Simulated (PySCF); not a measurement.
## Electronic structure of C3H10OSi2 (SMILES C=CO[SiH2]C[SiH3]) in real space

```yaml
atoms:
  - { symbol: C, position_ang: [3.0600, -0.2380, 0.4507] }
  - { symbol: C, position_ang: [2.0941, 0.5593, 0.8687] }
  - { symbol: O, position_ang: [0.8703, 0.6785, 0.3327] }
  - { symbol: Si, position_ang: [0.1703, -0.0341, -0.9572] }
  - { symbol: C, position_ang: [-1.5769, 0.6821, -0.9091] }
  - { symbol: Si, position_ang: [-2.5928, 0.2444, 0.6343] }
  - { symbol: H, position_ang: [4.0082, -0.2638, 0.9526] }
  - { symbol: H, position_ang: [2.9261, -0.8820, -0.3996] }
  - { symbol: H, position_ang: [2.2218, 1.2134, 1.7246] }
  - { symbol: H, position_ang: [0.1748, -1.4945, -0.8207] }
  - { symbol: H, position_ang: [0.8896, 0.3265, -2.1861] }
  - { symbol: H, position_ang: [-2.1039, 0.3291, -1.7943] }
  - { symbol: H, position_ang: [-1.5249, 1.7667, -1.0009] }
  - { symbol: H, position_ang: [-3.9131, 0.8786, 0.5310] }
  - { symbol: H, position_ang: [-1.9389, 0.7190, 1.8542] }
  - { symbol: H, position_ang: [-2.7723, -1.2087, 0.7077] }
```

Geometry: GFN2-xTB.

Computed with PBE0/pcSseg-1, SCF density, gas phase, non-relativistic (PySCF).

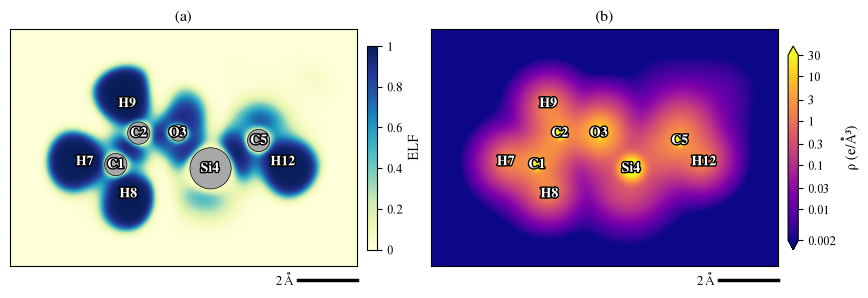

Figure 1. (a) ELF; (b) total electron density on the plane of atoms O3, C2 and H9. Grey discs cover the atomic cores in the ELF map.

Interpret the plot.

The section cuts through C, O, Si and H sites.
C–C (1.32 Å): ρ at the midpoint is about 2.4 e/Å³; the ELF peaks at about 0.95 between the atoms (a short, multiple covalent bond).
C–O (1.34 Å): ρ is about 2.4 e/Å³ halfway; the ELF peaks at about 0.90 between the atoms, as expected for a polar covalent bond.
Si–O (1.63 Å): the density is about 1.1 e/Å³ at the midpoint; the ELF peaks at about 0.85 between the atoms; a shared but strongly polarised pair.
C–Si (1.89 Å): ρ is about 0.93 e/Å³ halfway; the ELF peaks at about 0.95 between the atoms (a shared electron pair).
C–H (1.07 Å): ρ is about 2 e/Å³ halfway; the ELF climbs to about 1 towards the hydrogen, as it does in any bond to H (a covalent bond by its length).
The ELF also peaks beside O3, away from the bonds: lone-pair regions.

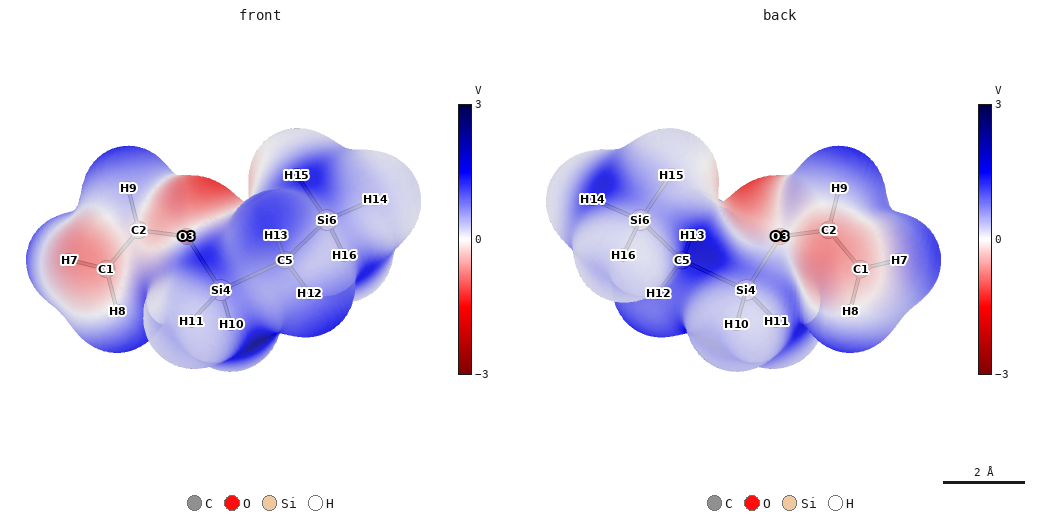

Figure 2. The electrostatic potential painted on the density surface at 0.004 e/bohr³, seen from the front and from behind; red is negative and blue positive.

Describe the electrostatic potential map.

The most negative region (about −1.1 V, or −25 kcal/mol for a unit charge) lies over O3, the most positive (about +2.2 V, or +51 kcal/mol for a unit charge) over Si4. O3 is a likely acceptor of a hydrogen bond.

Time and hardware: the PBE0/pcSseg-1 NMR shielding run behind this (16 atoms in its input) took 77 s of wall time on one thread of Intel Xeon at 2.5 GHz, with a peak memory of 0.74 GiB. The host was shared, so the time is rough.
